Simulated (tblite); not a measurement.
**Molecular dynamics, with input and output: C$_{4}$H$_{10}$OS (part 1 of 2)**

C$_{4}$H$_{10}$OS (methyl propyl sulfoxide), computed with GFN2-xTB Langevin dynamics, gas phase (tblite 0.8.0).

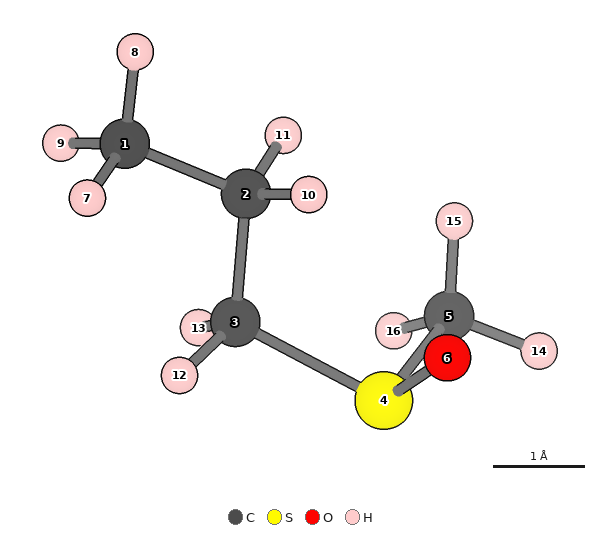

Fig. 1: The starting structure (ball-and-stick view, seen at a tilt; atoms are numbered from 1 in the order of the input). Bond lengths as drawn: C–C 1.52 Å, C–H 1.08 to 1.09 Å, C–S 1.85 to 1.86 Å and O–S 1.46 Å.

### Input file
```
{"job": {"dt": 1.5, "steps": 5000, "equilibration": 1000, "friction": 0.005, "h_mass": 4.0, "temperature": 450, "xc": "GFN2-xTB", "basis": "xTB", "kind": "md"}, "charge": 0, "multiplicity": 1}
C      2.239491     0.604015     0.475422
C      0.727702     0.618818     0.282155
C      0.265928    -0.480027    -0.654792
S     -1.434399    -0.138462    -1.338123
C     -2.359995    -0.459234     0.231029
O     -1.492877     1.309139    -1.544614
H      2.748523     0.750953    -0.474391
H      2.539980     1.400136     1.152109
H      2.563333    -0.346153     0.896205
H      0.421425     1.575732    -0.149981
H      0.242090     0.513943     1.254582
H      0.911011    -0.522093    -1.533052
H      0.237006    -1.462197    -0.188649
H     -3.413207    -0.309028     0.017232
H     -2.041501     0.241150     0.993634
H     -2.184905    -1.484235     0.535591
```

The first line tells a small driver script what to run in tblite; the rest is the geometry in Å.

Machine: 1 CPU thread, shared host.

Launched with:
```bash
OMP_NUM_THREADS=1 python <driver script> task.json out
```

### What the program printed
```
t/fs     T/K   E - E0/eV
     0.0    455.9    -0.0000
   375.0    342.0     0.8412
   750.0    686.1     0.7271
  1125.0    470.1     0.5629
  1500.0    343.0     0.6750
  1875.0    321.9     0.7357
  2250.0    355.7     1.0563
  2625.0    286.2     0.8676
  3000.0    426.1     0.7339
  3375.0    422.3     0.8759
  3750.0    442.3     0.8390
  4125.0    421.8     0.6275
  4500.0    322.7     1.0761
  4875.0    659.5     0.7744
  5250.0    477.9     1.1545
  5625.0    412.8     0.8661
  6000.0    416.5     1.3048
  6375.0    590.2     0.6684
  6750.0    445.7     0.5566
  7125.0    423.2     0.8883
  7500.0    630.2     0.6735
  7875.0    457.5     0.9547
  8250.0    616.0     0.6403
  8625.0    404.2     1.0125
  9000.0    362.0     0.6712
```

### Trajectory as extended XYZ (Å, eV, eV/Å), 25 frames, from step=0 to step=6000
```
16
Properties=species:S:1:pos:R:3:forces:R:3 step=0 time_fs=0.0 energy=-570.13006 temperature=455.9
C     2.2395    0.6040    0.4754    0.0030   0.0000   0.0000
C     0.7277    0.6188    0.2822    0.0010   0.0000   0.0000
C     0.2659   -0.4800   -0.6548    0.0010  -0.0010  -0.0020
S    -1.4344   -0.1385   -1.3381   -0.0030   0.0020   0.0010
C    -2.3600   -0.4592    0.2310   -0.0010  -0.0010   0.0020
O    -1.4929    1.3091   -1.5446    0.0020  -0.0020   0.0000
H     2.7485    0.7510   -0.4744   -0.0010   0.0000   0.0020
H     2.5400    1.4001    1.1521    0.0000  -0.0010   0.0000
H     2.5633   -0.3462    0.8962   -0.0020   0.0020  -0.0010
H     0.4214    1.5757   -0.1500    0.0000   0.0010   0.0010
H     0.2421    0.5139    1.2546   -0.0010   0.0010   0.0020
H     0.9110   -0.5221   -1.5331   -0.0020  -0.0010  -0.0020
H     0.2370   -1.4622   -0.1886    0.0000   0.0010   0.0000
H    -3.4132   -0.3090    0.0172    0.0020  -0.0010   0.0000
H    -2.0415    0.2411    0.9936   -0.0010   0.0000  -0.0030
H    -2.1849   -1.4842    0.5356    0.0000   0.0010   0.0010
16
Properties=species:S:1:pos:R:3:forces:R:3 step=250 time_fs=375.0 energy=-569.28884 temperature=342.0
C     2.4188    0.9601    1.1386   -0.4130  -1.9740  -2.1920
C     1.0591    0.9453    0.2971    0.6350   2.3900   2.1650
C     1.0358   -0.1566   -0.6712    0.4080  -2.1250   1.6820
S    -0.6514   -0.6789   -1.1895   -0.1180   0.9110  -2.0520
C    -1.6426   -0.8603    0.3157    0.9950  -1.7620   1.6650
O    -1.1977    0.5522   -1.8423    0.3090  -1.0600   0.6220
H     3.2231    1.1161    0.3966   -0.2310  -0.0720   0.6150
H     2.4983    1.6105    1.9291   -0.3140   2.3470   1.1250
H     2.6238    0.0289    1.7083   -0.3920  -0.1900  -1.0170
H     0.9333    1.9507   -0.1998    0.2710  -0.9210   0.3700
H     0.2220    0.8938    1.0253    0.3840  -0.1880  -0.3430
H     1.5901    0.0303   -1.5494    0.3660   0.3200  -1.0480
H     1.5410   -1.0313   -0.1545   -0.7340   0.4210  -0.6790
H    -2.3311   -1.6952    0.0679    0.3800   0.5120   0.3020
H    -2.1941    0.0430    0.4018   -0.2900   0.5770   0.5220
H    -1.0109   -1.1812    1.2555   -1.2570   0.8160  -1.7370
16
Properties=species:S:1:pos:R:3:forces:R:3 step=500 time_fs=750.0 energy=-569.40297 temperature=686.1
C     3.0734    1.5766    0.3245   -0.2430   2.1130  -0.5020
C     1.5666    1.2622    0.2769    0.1650   0.9840  -0.1520
C     1.4379   -0.2576    0.3736    1.2070   1.4320  -2.3680
S     0.1900   -0.7785   -0.8591   -1.8730   0.5970   0.0660
C    -1.3031    0.1279   -0.0120   -0.3850  -0.4470  -1.1430
O     0.3023    0.0115   -2.0793    0.6620  -0.0590  -0.2550
H     3.5391    1.0417   -0.4772    0.2890  -0.0520  -0.6630
H     3.2669    2.7084    0.1584   -0.2810  -1.7870   0.3630
H     3.5949    1.2529    1.2108   -0.2840   0.1230   0.5390
H     1.1628    1.6238   -0.7382    0.5920  -0.6260   1.2230
H     0.9923    1.8617    1.0509    0.6600  -0.9740  -0.6290
H     2.4141   -0.7523    0.1716   -0.6680   0.2880  -0.1400
H     1.0654   -0.6390    1.2357   -0.9910  -0.8410   2.6850
H    -2.1563   -0.4382   -0.4485    0.4940   0.6040   0.3570
H    -1.4449    1.2148   -0.1763    0.5400  -0.8470  -0.5310
H    -1.2899    0.0044    1.0326    0.1180  -0.5090   1.1490
16
Properties=species:S:1:pos:R:3:forces:R:3 step=750 time_fs=1125.0 energy=-569.56718 temperature=470.1
C     3.3281    2.8961   -1.3858   -0.7800   0.0990  -0.0160
C     2.8364    1.4763   -1.3469    0.9830  -2.2710  -0.2320
C     2.0733    1.1020   -0.0877    0.2830   0.0180   1.2830
S     0.7203   -0.2287   -0.2367   -0.1110   0.7240   0.8120
C    -0.6781    0.6959    0.7051    1.4970  -0.5840   0.5210
O     0.2689   -0.1764   -1.6057   -0.1110  -0.1260  -1.1310
H     4.0763    3.1196   -0.6798    1.0790  -0.0550   0.9100
H     3.7134    3.1304   -2.3650   -0.1130   0.1860  -0.2530
H     2.4879    3.5227   -1.1040   -0.1410   0.3880  -0.4320
H     3.6788    0.7231   -1.4778   -0.6310   0.8920   0.1010
H     2.2048    1.3274   -2.2233   -0.3630  -0.1070   0.1110
H     2.7027    0.7953    0.8276   -0.7040   0.3690  -1.5160
H     1.5121    1.9793    0.1836   -0.1880   0.3970   0.3480
H    -0.9158    0.0479    1.5252   -0.4930  -0.4770   0.1170
H    -1.4860    0.9372    0.0778   -0.8150  -0.2630  -0.8410
H    -0.3523    1.5995    1.1574    0.6070   0.8100   0.2170
16
Properties=species:S:1:pos:R:3:forces:R:3 step=1000 time_fs=1500.0 energy=-569.45509 temperature=343.0
C     4.2822    2.7477   -1.2236    2.0420  -0.5810  -0.1500
C     3.5058    1.4648   -1.2900    1.3640   0.3880  -1.5740
C     2.1454    1.6114   -0.8142   -2.4250   0.8350  -0.4610
S     1.4284   -0.0729   -0.8045   -0.0430  -0.2310   1.5800
C    -0.1115    0.5114    0.0436   -1.3160  -0.7790  -2.5300
O     0.9503   -0.3834   -2.1333   -0.1150   0.0050  -0.7280
H     4.1744    3.0917   -0.2096    0.5100   0.4450   0.2770
H     5.3727    2.5629   -1.5268   -1.3710   0.2920   0.7720
H     3.9252    3.4659   -1.8880   -0.7020   1.2660  -1.0110
H     4.0184    0.8700   -0.5918    0.6220  -1.5770   0.6260
H     3.5362    1.0433   -2.3035    0.0240  -0.0900   0.2430
H     2.1214    2.0478    0.1590    0.0100  -0.0800   1.0070
H     1.4595    2.2654   -1.4026    0.6260  -0.4350  -0.1810
H    -0.7923   -0.3564   -0.0532    0.2840   0.3620   0.4380
H    -0.4814    1.2121   -0.7299   -0.0270  -0.0860   0.5530
H    -0.1691    0.9532    0.9904    0.5200   0.2660   1.1390
16
Properties=species:S:1:pos:R:3:forces:R:3 step=1250 time_fs=1875.0 energy=-569.39435 temperature=321.9
C     5.1625    2.2191   -1.1990   -2.6800   1.2860  -0.2080
C     4.2141    0.9685   -1.1567    0.1320   1.3340  -0.3710
C     2.7288    1.2712   -0.8827    0.6380   0.2260   0.2350
S     1.5912   -0.1498   -1.2516   -0.0970  -0.0200  -1.0520
C     0.0439    1.0108   -1.2180    1.6120   0.0940  -0.1650
O     1.9221   -0.4874   -2.6673   -0.7070   0.4110   1.4120
H     4.8475    2.9627   -0.4403    0.5410  -0.5800  -0.0550
H     6.0907    1.8028   -1.0558    2.1710  -0.3180   0.6180
H     5.2067    2.8175   -2.1382   -0.4590  -0.8190   0.3400
H     4.6156    0.3627   -0.3371   -0.2730  -0.2780  -0.4580
H     4.3811    0.5608   -2.1555   -0.4830  -0.7100   0.3400
H     2.5901    1.5927    0.1411    0.0510  -0.4230   0.5610
H     2.3465    2.1131   -1.4266    0.1660   0.3300  -0.8910
H    -0.8738    0.6421   -1.5534   -1.1250  -1.3450  -0.1230
H     0.3051    1.7088   -1.9782    0.2870   0.9040  -0.3860
H    -0.0712    1.4867   -0.2582    0.2250  -0.0930   0.2020
16
Properties=species:S:1:pos:R:3:forces:R:3 step=1500 time_fs=2250.0 energy=-569.07375 temperature=355.7
C     5.2103    1.8218   -1.3648   -0.0020  -0.1990   1.5030
C     4.1763    0.7593   -1.6954   -1.0750   0.9450  -2.2190
C     2.7621    1.1140   -1.1706    0.4650   0.9440  -2.0130
S     1.4278    0.1168   -2.0252   -0.6810   0.5030   2.1260
C     0.1161    1.4708   -1.5804    1.7040   1.6930  -2.2720
O     1.7171    0.0043   -3.4170    0.1920   0.3720  -1.8610
H     5.5663    1.6609   -0.3417   -0.7900   0.4370   0.5120
H     6.1650    1.7639   -1.8112    0.6620  -0.3900  -1.6330
H     4.8361    2.8287   -1.5073   -0.1300  -0.0170   0.1210
H     4.3832   -0.1860   -1.2557    0.6050  -0.7710   0.0730
H     4.1424    0.6396   -2.8779   -0.2130   0.1440   2.1850
H     2.5578    0.7903   -0.2178    0.1850  -0.9430   2.4660
H     2.4586    2.1781   -1.1307    0.8260  -0.3460  -0.7400
H    -0.5066    0.9544   -0.9333   -1.3220  -0.4850   0.8210
H    -0.3437    1.9015   -2.5221    0.2200  -0.9410   1.1660
H     0.6207    2.3442   -1.0927   -0.6470  -0.9460  -0.2350
16
Properties=species:S:1:pos:R:3:forces:R:3 step=1750 time_fs=2625.0 energy=-569.26244 temperature=286.2
C     5.1257    1.8164   -0.5923   -0.0600   0.3050   2.6910
C     4.3456    1.2816   -1.7362   -0.5610   3.0760  -1.2200
C     2.9148    1.8407   -1.7004    0.3810  -0.8890  -0.3600
S     1.9219    0.8568   -2.9183   -0.6800  -0.4260   0.3480
C     0.3103    1.6259   -2.3314    0.7830   1.2290  -1.6070
O     2.2717    1.4235   -4.2157    0.0360   0.1400  -0.0240
H     4.4914    1.4401    0.2653    1.1140   0.4560  -0.1390
H     6.0660    1.2795   -0.5949    0.3360   0.2520   0.3680
H     5.3010    2.9021   -0.3565   -0.3200  -0.9670  -1.0130
H     4.4004    0.2682   -1.5504   -0.4050  -2.2630  -0.3270
H     4.8087    1.5640   -2.6921   -0.1740  -0.3300   0.0650
H     2.5185    1.9030   -0.6759    0.0510  -0.2460  -0.5460
H     2.8112    2.7474   -2.2482    0.4120   1.2060   0.2360
H    -0.0444    2.4916   -2.9235    0.4480  -0.6210   0.0590
H     0.4734    1.9447   -1.3541    0.0610   0.3740   1.5240
H    -0.3781    0.8552   -2.3756   -1.4230  -1.2940  -0.0560
16
Properties=species:S:1:pos:R:3:forces:R:3 step=2000 time_fs=3000.0 energy=-569.39615 temperature=426.1
C     4.0045    1.7176    0.3414    2.8520  -0.2530  -0.5170
C     3.4759    1.3334   -1.0611    0.7910  -1.3960   0.6370
C     2.2926    0.3805   -0.9068   -1.9770   1.9310  -0.8570
S     1.3746    0.2790   -2.6875    2.3100  -1.9950   0.7710
C     1.0419    2.0358   -2.8553    0.1440   0.7520  -0.5380
O     2.4936   -0.1298   -3.6031   -1.4520   0.8640   0.8200
H     4.4690    0.8469    0.8736   -0.7270   0.5650  -0.4360
H     4.8814    2.4646    0.2841   -1.2560  -0.9220  -0.2500
H     3.2752    2.1811    0.9573   -0.7460   0.1210   0.3020
H     4.2072    0.8039   -1.7404   -0.3010   0.4210   1.0470
H     3.2749    2.2481   -1.5695   -0.5140   0.5730  -0.2020
H     2.5390   -0.5885   -0.5248    0.1990  -0.3640  -0.2540
H     1.4506    0.8082   -0.2765    1.0100  -0.3590  -0.5350
H     0.3928    2.3608   -2.0557   -0.7700  -0.2830  -0.2310
H     0.6486    2.1392   -3.8917    0.1610   0.3040   0.9730
H     1.9215    2.6390   -2.6703    0.2760   0.0420  -0.7280
16
Properties=species:S:1:pos:R:3:forces:R:3 step=2250 time_fs=3375.0 energy=-569.25419 temperature=422.3
C     2.6237    1.3471    0.5629    0.2860   1.2110   0.2230
C     2.8239    1.4214   -0.9353   -0.0330  -2.2210  -0.3050
C     1.5576    0.9061   -1.6464   -0.7800   0.4610   0.5680
S     1.6254    0.3410   -3.4413    0.6190   0.6260  -0.0500
C     1.5927    2.1083   -4.2172    0.9420  -1.3240  -0.5940
O     2.9590   -0.2627   -3.6468   -0.7600   0.6600   0.0440
H     2.5594    0.3683    0.9938    0.9210  -0.7770  -0.2370
H     3.4442    1.9652    0.9751   -0.6920  -0.5290   0.4020
H     1.6520    1.6907    0.8406   -0.5810   1.2030   0.1860
H     3.7102    0.8259   -1.0898    0.2380  -0.7840  -0.6200
H     3.1131    2.3655   -1.3418   -0.3140   0.9520   0.1380
H     1.0125    0.0110   -1.1567    1.0920   1.4890  -0.4060
H     0.9458    1.8446   -1.5648   -0.3320  -1.2900  -0.4130
H     1.0602    2.7688   -3.6002   -0.4750   0.6360   0.6770
H     1.1912    2.0932   -5.2091   -0.9800  -0.5080  -0.3580
H     2.5833    2.4307   -4.4624    0.8500   0.1970   0.7450
16
Properties=species:S:1:pos:R:3:forces:R:3 step=2500 time_fs=3750.0 energy=-569.29103 temperature=442.3
C     2.6200    0.7976   -0.5138   -0.5890  -0.2420  -0.4610
C     2.2061   -0.3674   -1.3953    0.1220   0.1040  -0.1310
C     1.3123    0.0381   -2.5464    1.3820  -0.6380  -0.0990
S     2.2849    1.0853   -3.6966    1.0890   0.3690  -0.2460
C     1.4375    2.6217   -2.9713   -0.4000   0.6070  -2.5310
O     3.7532    0.9971   -3.3384   -2.5090   0.3890  -0.1300
H     1.7372    1.1893   -0.0381   -0.3280   0.4670   0.1490
H     3.2137    0.3577    0.2508    0.8660   0.2210   0.5690
H     3.1083    1.5683   -1.1032    0.2600  -0.1840   0.3930
H     1.5420   -1.0002   -0.8421    0.1410  -0.8830   0.7760
H     3.1243   -0.9021   -1.7256   -0.7910   0.2630  -0.0240
H     1.0012   -0.8621   -3.0238   -0.1510  -0.6860  -0.8050
H     0.4388    0.5554   -2.2511   -0.6520   0.4500   0.4020
H     0.8553    3.1200   -3.8325    1.5480  -0.4410   0.8120
H     2.2200    3.2062   -2.5639    0.3910   0.8620   0.1140
H     0.6364    2.4933   -2.3034   -0.3810  -0.6580   1.2120
16
Properties=species:S:1:pos:R:3:forces:R:3 step=2750 time_fs=4125.0 energy=-569.50257 temperature=421.8
C     2.7723   -0.2452   -0.8019   -1.1780   0.9050  -1.1230
C     2.8252   -0.4486   -2.3322    0.7360  -0.4440   0.4650
C     2.1544    0.6848   -3.0552   -2.0570   0.1300   0.6640
S     3.2117    2.1150   -3.4182    0.4110   1.8110  -0.4530
C     2.7944    3.3148   -2.0251   -0.3130   0.0590   0.0570
O     4.6392    1.8128   -3.2497   -0.4900  -0.3560   0.3390
H     1.7163   -0.1998   -0.5995   -0.7540  -0.3270   0.4120
H     3.1736   -1.0484   -0.2476    0.7220  -0.5640   0.3840
H     3.0802    0.7290   -0.4638    0.9560   0.1170  -0.0320
H     2.2603   -1.3650   -2.4911    0.1200  -0.2190  -0.3630
H     3.8667   -0.5929   -2.6957   -0.5900   0.2100   0.2020
H     1.7837    0.4917   -4.0824    0.3000  -0.5340   0.5240
H     1.1998    0.9892   -2.4678    1.5170  -0.1350  -0.8350
H     1.7545    3.3583   -1.6946   -0.0660  -0.0060  -0.8170
H     3.1576    4.2987   -2.3447   -0.2210  -0.3920   0.0720
H     3.2999    3.0179   -1.1383    0.9080  -0.2550   0.5040
16
Properties=species:S:1:pos:R:3:forces:R:3 step=3000 time_fs=4500.0 energy=-569.05398 temperature=322.7
C     1.1161    1.4313   -0.9274    1.4980   2.7990  -1.7640
C     2.3512    0.8229   -1.6936   -0.6240  -0.7220   1.5600
C     2.5270    1.4406   -3.0560   -1.1070   0.5450  -0.8300
S     3.5768    2.9889   -3.2961    0.5380   0.0730   1.5080
C     3.8119    3.6423   -1.4906   -0.3460  -3.1860  -0.5990
O     4.9375    2.5024   -3.5330   -0.0620  -0.1000  -0.4620
H     0.6638    2.2793   -1.5580    0.6640  -0.9620   0.8100
H     0.3170    0.7958   -0.7622   -1.0350  -1.5220   0.3750
H     1.4359    1.8982   -0.0177    0.0350   0.0810   0.5560
H     2.0090   -0.2144   -1.8165    0.6090  -0.0520  -0.2940
H     3.2797    0.7711   -1.0101   -1.2680   0.3370  -1.2280
H     3.0162    0.7521   -3.8089   -0.8440   0.6620   0.7830
H     1.4472    1.8134   -3.3579    2.1260  -0.9130  -0.0760
H     2.9128    3.9691   -1.0853   -1.1940   1.2090   0.3130
H     4.6441    4.2472   -1.5865    1.0080   1.5580  -0.0590
H     4.1127    2.7927   -0.8454    0.0030   0.1920  -0.5960
```

Time and hardware: the tblite run behind this (16 atoms in its input) took 48 s of wall time on one thread of Arm Neoverse N1, with a peak memory of 0.48 GiB. The machine was shared with other jobs, which can slow a run.
